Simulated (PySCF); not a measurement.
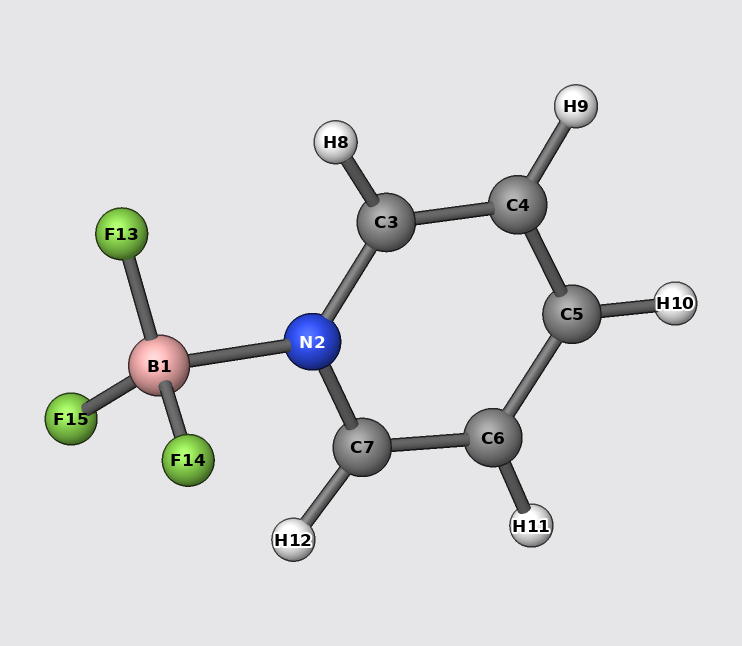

The questions are on isotropic NMR shieldings of the C atoms. The computed structure is the end point of a PBE0-D3(BJ)/def2-SVP optimisation. No frequency run is at hand to confirm it as a minimum. Properties computed with GIAO PBE0/pcSseg-1 NMR shielding, non-relativistic, gas phase (PySCF 2.14.0).

Give the isotropic NMR shieldings of the C atoms atom by atom.

```json
{"atom": "C3", "σ (ppm)": "34.4"}
{"atom": "C4", "σ (ppm)": "54.6"}
{"atom": "C5", "σ (ppm)": "37.1"}
{"atom": "C6", "σ (ppm)": "54.0"}
{"atom": "C7", "σ (ppm)": "32.7"}
```

Run time: the PBE0/pcSseg-1 NMR shielding run behind this (15 atoms in its input) took 34 s on one thread of Arm Neoverse V2, with a peak memory of 1 GiB. The host was shared with other jobs, which can slow a run.
